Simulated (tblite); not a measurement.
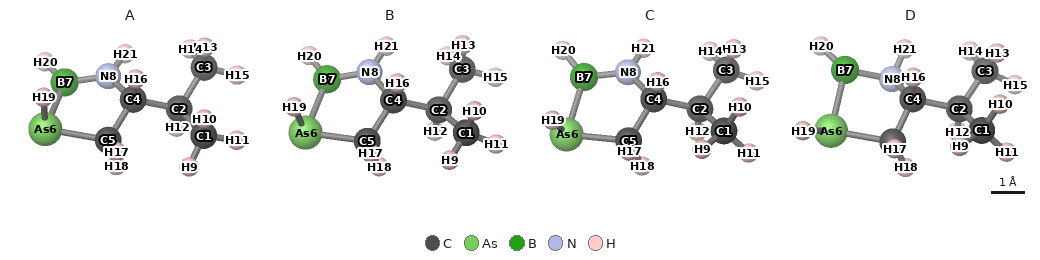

4 geometries from one relaxation of C$_{5}$H$_{13}$AsBN, in shuffled order. A ball-and-stick model, seen from a free direction.

These are results of GFN2-xTB geometry optimisation, gas phase in tblite, not measurements. 

Order the frames from highest to lowest energy.

Answer. D, C, B, A. They are steps 0, 14, 48, 113, at +44.7 kcal/mol, +5.85 kcal/mol, +0.63 kcal/mol relative to the last. Over 113 geometry steps the energy falls by 44.7 kcal/mol. H19 moves most after the best rigid fit: 1.24 Å. By element the largest moves are H 1.24 Å, B 0.49 Å, As 0.38 Å, N 0.26 Å, C 0.24 Å. Near-neighbour distances that change, for instance: B7–N8 1.536 → 1.374 Å, C3–H15 1.142 → 1.088 Å, C2–C3 1.488 → 1.530 Å, C1–H10 1.127 → 1.088 Å. Bond angles that change, for instance: B7–As6–H19 112.3° → 91.3°, B7–N8–H21 103.8° → 124.2°, C5–As6–H19 112.7° → 94.2°. Among other motions, torsion angles change about C1–C2 by about 35°.

Time and hardware: the GFN2-xTB geometry optimisation behind this (21 atoms in its input) took 0.74 s of wall time on one thread of Arm Neoverse V2, with a peak memory of 0.18 GiB. The host was shared with other jobs.
